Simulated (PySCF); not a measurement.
CH₂BrO₂, charge −1, SMILES `[Br-].OC=O`.

Method: CAM-B3LYP/aug-cc-pVDZ; geometry: GFN2-xTB; program: PySCF. GFN2-xTB bond lengths at metals and heavier atoms can be off by up to 0.1 Å and shapes distorted, which carries into these values.

The calculation's input:

```python
import numpy as np
from pyscf import gto, scf, dft
from pyscf.scf import atom_ks, atom_hf
from scipy.linalg import block_diag
from pyscf.dispersion import dftd3

def solve(mol, dm0=None, hcore=None):
    mf = (dft.UKS if mol.spin else dft.RKS)(mol, xc='camb3lyp')
    mf.grids.level = 3
    mf = mf.density_fit(auxbasis='def2-universal-jkfit')
    mf.conv_tol, mf.max_cycle = 1e-8, 80
    if hcore is not None:
        mf.get_hcore = lambda *args: hcore
    mf.kernel(dm0)
    if not mf.converged:
        mf = mf.newton().run(mf.mo_coeff, mf.mo_occ, max_cycle=30)
    assert mf.converged, 'SCF not converged'
    return mf

mol = gto.M(atom='''
Br    -1.39442     0.06522     0.00000
O      1.37618    -0.97443     0.00000
C      2.39865    -0.20049     0.00000
O      2.45854     1.00176     0.00000
H      0.39370    -0.48555     0.00000
H      3.34136    -0.81273     0.00000
''', basis='aug-cc-pvdz', charge=-1, spin=0, verbose=4)
mol_a = gto.M(atom='''
Br    -1.39442     0.06522     0.00000
ghost-O      1.37618    -0.97443     0.00000
ghost-C      2.39865    -0.20049     0.00000
ghost-O      2.45854     1.00176     0.00000
ghost-H      0.39370    -0.48555     0.00000
ghost-H      3.34136    -0.81273     0.00000
''', basis='aug-cc-pvdz', charge=-1, spin=0, verbose=4)
mol_b = gto.M(atom='''
ghost-Br    -1.39442     0.06522     0.00000
O      1.37618    -0.97443     0.00000
C      2.39865    -0.20049     0.00000
O      2.45854     1.00176     0.00000
H      0.39370    -0.48555     0.00000
H      3.34136    -0.81273     0.00000
''', basis='aug-cc-pvdz', charge=0, spin=0, verbose=4)
ab, a, b = solve(mol), solve(mol_a), solve(mol_b)
e_int = ab.e_tot - a.e_tot - b.e_tot
print('counterpoise-corrected interaction energy / kcal/mol', e_int * 627.5095)
def disp(atoms, charge):
    m = gto.M(atom=atoms, charge=charge, basis='sto-3g', spin=None, unit='Bohr', verbose=0)
    return dftd3.DFTD3Dispersion(m, xc='camb3lyp', version='d3bj').get_dispersion()['energy']
e_disp = disp(mol._atom, mol.charge) - disp(mol._atom[:1], mol_a.charge) - disp(mol._atom[1:], mol_b.charge)
print('D3(BJ) part / kcal/mol', e_disp * 627.5095)
# spherically averaged free atoms, for the promolecule
atm = atom_ks.get_atm_nrks(mol, xc='camb3lyp')
pro = block_diag(*[(atm[a[0]][2] * atm[a[0]][3]) @ atm[a[0]][2].T for a in mol._atom])
np.savez('result.npz', e_int=e_int, e_disp=e_disp, dm_a=a.make_rdm1(), dm_b=b.make_rdm1(), c=ab.mo_coeff, occ=ab.mo_occ, eps=ab.mo_energy, pro=pro, d=[f.dip_moment(verbose=0) for f in (ab, a, b)])
```

Launched as:

```sh
OMP_NUM_THREADS=1 python input.py
```

The run took 31 s on 1 thread of Arm Neoverse V1 (shared host), peak memory 0.59 GiB.

Partitions, critical points and surface values were worked out afterwards from this run's density.

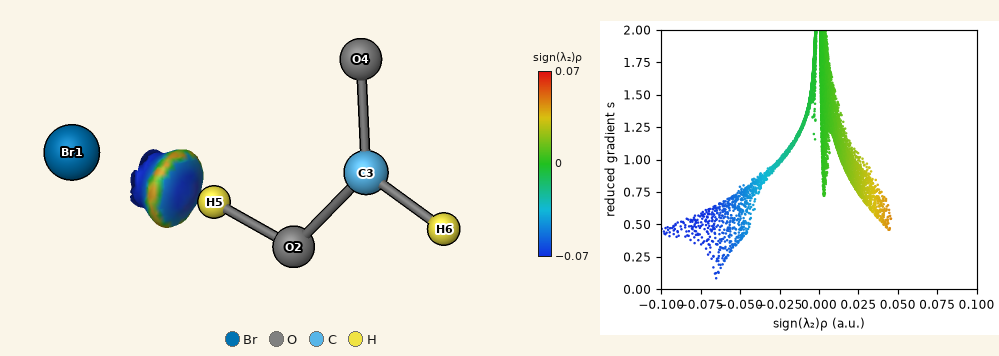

Non-covalent interaction surfaces between the fragments (reduced density gradient s = 0.5, coloured by sign(λ₂)ρ in a.u.; trimmed to the region between the fragments where ρ is under 0.1 a.u.). Fragment A: Br(−1) (atom 1); fragment B: H2CO2. The plot gives s against sign(λ₂)ρ for grid points between the fragments.

Question: Interpret the surfaces between the fragments.

Answer: Bond critical points between the fragments: Br1···H5, hydrogen bond, 1.87 Å, ρ = 0.066 a.u. It appears blue (attractive, sign(λ₂)ρ well below zero). The pose is a local one from a semi-empirical search, not shown to be the most stable. With a charged fragment, long-range electrostatics, which these surfaces don't show, weighs heavily in the interaction energy.

Question: How strongly are they bound?

Answer: The counterpoise-corrected interaction energy of the frozen fragments is −25.5 kcal/mol without dispersion correction and −26.4 kcal/mol with D3(BJ). The pair geometry is semi-empirical, not a minimum at this level.
